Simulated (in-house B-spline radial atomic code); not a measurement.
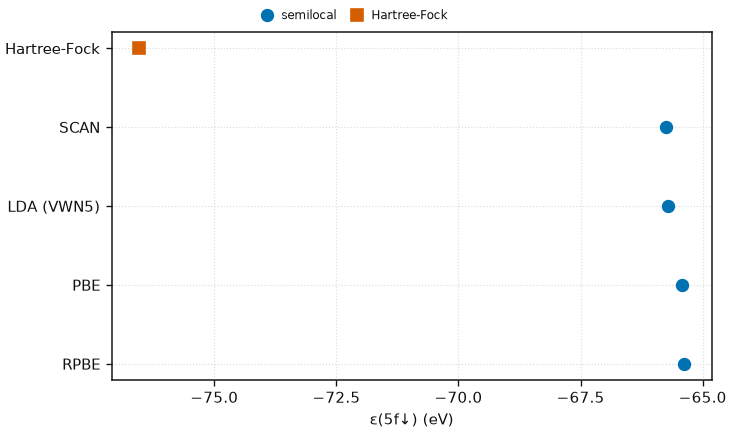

Lr⁴⁺ (Z = 103, 99 electrons) in the configuration [Rn] 5f13 (high spin). All runs are non-relativistic, spin-polarised and spherical, computed with an in-house B-spline radial code. Hartree-Fock is the average over the configuration. The plot shows the eigenvalue (eV) of the 5f down orbital by 5 methods.

### How much do the methods differ, and in which order?

The deepest is Hartree-Fock (−76.5) and the shallowest RPBE (−65.4), a spread of 11.2 eV. In order (eV): Hartree-Fock (−76.5), SCAN (−65.7), LDA (VWN5) (−65.7), PBE (−65.4), RPBE (−65.4). On the whole, exact exchange removes self-interaction and deepens occupied levels.

Cost: 5 timed runs behind this needed 0.3 to 0.51 s of wall time each (median 0.48 s), on one thread (processor not recorded).
